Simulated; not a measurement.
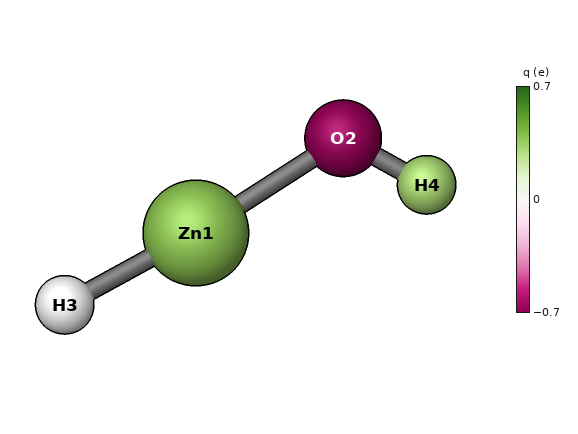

Atoms are coloured by their Mulliken charges. Computed geometry: PBE0-D4/def2-TZVP optimisation. Method: RKS PBE0-D4/def2-TZVP.

Question: Which atom carries the highest charge (most positive or least negative)?

Answer: Zn1 (0.37 e).

Question: And the lowest?

Answer: O2 (−0.68 e).

Give the Mulliken charges atom by atom.

| atom | value (e) |
| --- | --- |
| Zn1 | 0.37 |
| O2 | −0.68 |
| H3 | −0.01 |
| H4 | 0.32 |

Mulliken values depend strongly on the basis set and can even reverse the polarity of a bond.

Time and hardware: the PBE0-D4/def2-TZVP vibrational analysis behind this (4 atoms in its input) took 8 s (wall time) on 4 threads of Arm Neoverse V1. The host was shared, so the time is rough. The program was a development build.
